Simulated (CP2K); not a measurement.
**PM3 run of C2H2F4 (norflurane)**

What is the vertical singlet–triplet gap of C2H2F4 (norflurane) at PM3? 

The results are computed with CP2K 2026.2.

7 further runs of the same task are left out: 5 that didn't finish, 2 set aside as unsound or not needed.

### 1 Starting point

The species is C2H2F4 (8 atoms), meant as a singlet with charge 0. SMILES: `FCC(F)(F)F`. Geometry: relaxed at PBE0-D4/def2-TZVP.

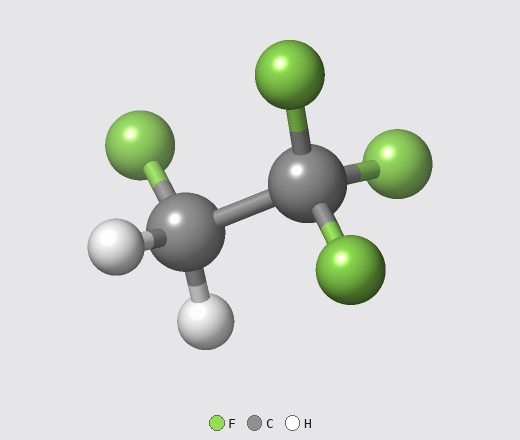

Viewed from a chosen angle; fluorine green, carbon grey, hydrogen white.

### 2 The energy at PM3

gas.inp

```
&GLOBAL
   PROJECT_NAME gas
   RUN_TYPE ENERGY
   PRINT_LEVEL MEDIUM
&END GLOBAL
&FORCE_EVAL
   METHOD QUICKSTEP
   &DFT
      CHARGE 0
      MULTIPLICITY 1
      ! Quickstep
      &QS
         METHOD PM3
         EPS_DEFAULT 1.0E-10
         &SE
            &COULOMB
               CUTOFF [angstrom] 50
               RC_RANGE [angstrom] 0
            &END COULOMB
            &EXCHANGE
               CUTOFF [angstrom] 50
               RC_RANGE [angstrom] 0
            &END EXCHANGE
         &END SE
      &END QS
      ! cluster boundary conditions
      &POISSON
         PERIODIC NONE
         POISSON_SOLVER ANALYTIC
      &END POISSON
      &SCF
         SCF_GUESS ATOMIC
         EPS_SCF 1.0E-06
         MAX_SCF 100
         &DIAGONALIZATION
            ALGORITHM STANDARD
         &END DIAGONALIZATION
         &MIXING
            METHOD DIRECT_P_MIXING
            ALPHA 0.4
         &END MIXING
      &END SCF
      ! extra output
      &PRINT
         &MOMENTS
            PERIODIC F
            REFERENCE COM
            MAX_MOMENT 1
         &END MOMENTS
         &MO ON
            ENERGIES T
            OCCUPATION_NUMBERS T
            NDIGITS 6
            &EACH
               QS_SCF 0
            &END EACH
            ADD_LAST NUMERIC
         &END MO
         &HIRSHFELD OFF
         &END HIRSHFELD
      &END PRINT
   &END DFT
   ! structure
   &SUBSYS
      ! vacuum box
      &CELL
         ABC [angstrom] 14.6 14.9 14
         PERIODIC NONE
      &END CELL
      &COORD
         F     -0.224600    -1.506500     0.915200
         C     -0.211200    -0.737800    -0.211700
         C      0.211200     0.674300     0.135500
         F      1.434400     0.711300     0.662400
         F      0.217100     1.411800    -0.982100
         F     -0.624600     1.243600     1.002900
         H      0.502000    -1.148600    -0.930100
         H     -1.212300    -0.705100    -0.647900
      &END COORD
      &TOPOLOGY
         &CENTER_COORDINATES
         &END CENTER_COORDINATES
      &END TOPOLOGY
   &END SUBSYS
&END FORCE_EVAL
```

The run is started by

```console
$ OMP_NUM_THREADS=1 cp2k.psmp gas.inp > gas.out
```

Log:

```text
CP2K| version string:                                       CP2K version 2026.2
[...]
 GLOBAL| Method name                                                        CP2K
[...]
 GLOBAL| Run type                                                         ENERGY
[...]
                             - Atoms:                                          8
[...]
                             - Spherical basis functions:                     26
[...]
 Number of electrons:                                                         38
[...]
     1 P_Mix/Diag. 0.40E+00    0.0     0.75495740       -68.9647564462 -6.90E+01
[...]
    16 DIIS/Diag.  0.16E-06    0.0     0.00000038       -74.6118740185 -1.95E-11
  *** SCF run converged in    16 steps ***
  Core-core repulsion energy [eV]:                           3500.45643619067778
  Core Hamiltonian energy [eV]:                             -3476.00406052470453
  Two-electron integral energy [eV]:                        -4109.48943968246476
  Electronic energy [eV]:                                   -5530.74878036593782
  Total energy [eV]:                                        -2030.29234417525959
  Atomic reference energy [eV]:                              2021.29143858954558
  Heat of formation [kcal/mol]:                              -207.56583023516563
[...]
 SE_DIPOLE| Moment [Debye]          0.48999498       0.88636441       1.58217290
 SE_DIPOLE| Derivative [a.u.]       0.00000000       0.00000000       0.00000000
 ENERGY| Total FORCE_EVAL ( QS ) energy [hartree]            -74.611874018530742
[...]
```

It took 0.26 s on 1 thread of Arm Neoverse V1, shared host.

### 3 The triplet

gas.inp

```
&GLOBAL
  PROJECT_NAME gas
  RUN_TYPE ENERGY
  PRINT_LEVEL MEDIUM
&END
&FORCE_EVAL
  METHOD QS
  &DFT
    CHARGE 0
    MULTIPLICITY 3
    SPIN_POLARIZED T
    # Quickstep
    &QS
      METHOD PM3
      EPS_DEFAULT 1.0E-10
      &SE
        &COULOMB
          CUTOFF [angstrom] 50
          RC_RANGE [angstrom] 0
        &END
        &EXCHANGE
          CUTOFF [angstrom] 50
          RC_RANGE [angstrom] 0
        &END
      &END
    &END
    # cluster boundary conditions
    &POISSON
      PERIODIC NONE
      POISSON_SOLVER ANALYTIC
    &END
    &SCF
      SCF_GUESS ATOMIC
      EPS_SCF 1.0E-06
      MAX_SCF 40
      &OT ON
        MINIMIZER CG
        PRECONDITIONER FULL_SINGLE_INVERSE
      &END
      &OUTER_SCF
        EPS_SCF 1.0E-06
        MAX_SCF 10
      &END
    &END
    # extra output
    &PRINT
      &MOMENTS
        PERIODIC F
        REFERENCE COM
        MAX_MOMENT 1
      &END
      &MO_CUBES
        NLUMO 3
        NHOMO -1
        WRITE_CUBE F
      &END
      &HIRSHFELD OFF
      &END
    &END
  &END
  &SUBSYS
    &CELL
      ABC [angstrom] 14.6 14.9 14
      PERIODIC NONE
    &END
    &COORD
      F     -0.224600    -1.506500     0.915200
      C     -0.211200    -0.737800    -0.211700
      C      0.211200     0.674300     0.135500
      F      1.434400     0.711300     0.662400
      F      0.217100     1.411800    -0.982100
      F     -0.624600     1.243600     1.002900
      H      0.502000    -1.148600    -0.930100
      H     -1.212300    -0.705100    -0.647900
    &END
    &TOPOLOGY
      &CENTER_COORDINATES
      &END
    &END
  &END
&END
```

The run is started by

```console
$ OMP_NUM_THREADS=1 cp2k.psmp -i gas.inp -o gas.out
```

Log:

```text
CP2K| version string:                                       CP2K version 2026.2
[...]
 GLOBAL| Method name                                                        CP2K
[...]
 GLOBAL| Run type                                                         ENERGY
[...]
                             - Atoms:                                          8
[...]
                             - Spherical basis functions:                     26
[...]
 Number of electrons:                                                         20
[...]
     1 OT CG       0.80E-01    0.0     0.13537651       -68.6848809876 -6.87E+01
[...]
    18 OT CG       0.64E+00    0.0     0.00000069       -74.3882539047 -4.89E-10
  *** SCF run converged in    18 steps ***
  Core-core repulsion energy [eV]:                           3500.45643619067778
  Core Hamiltonian energy [eV]:                             -3464.89748358503630
  Two-electron integral energy [eV]:                        -4119.53256805115780
  Electronic energy [eV]:                                   -5524.66376761061565
  Total energy [eV]:                                        -2024.20733141993787
  Atomic reference energy [eV]:                              2021.29143858954558
  Heat of formation [kcal/mol]:                               -67.24209141553112
[...]
 SE_DIPOLE| Moment [Debye]          0.52279211       1.14527224       1.37426787
 SE_DIPOLE| Derivative [a.u.]       0.00000000       0.00000000       0.00000000
 *** WARNING in qs_scf_post_se.F:140 :: Printing of MO cube files not ***
 *** implemented for Semi-Empirical method.                           ***
 ENERGY| Total FORCE_EVAL ( QS ) energy [hartree]            -74.388253904706374
[...]
```

Wall time 1.4 s (1 thread of Arm Neoverse V1, shared host).

### 4 Results

At PM3:

| quantity | value |
| --- | --- |
| singlet: total energy | -74.61187 Eh |
| singlet: dipole moment | 1.88 D |
| singlet: HOMO energy | -13.88 eV |
| singlet: heat of formation | -207.6 kcal/mol |
| triplet: total energy | -74.38825 Eh |
| triplet: dipole moment | 1.86 D |
| triplet: heat of formation | -67.2 kcal/mol |
| vertical energy of the triplet above the singlet | 6.085 eV |

**Reading.** At this shape the triplet lies 6.09 eV (587 kJ/mol) above the singlet.
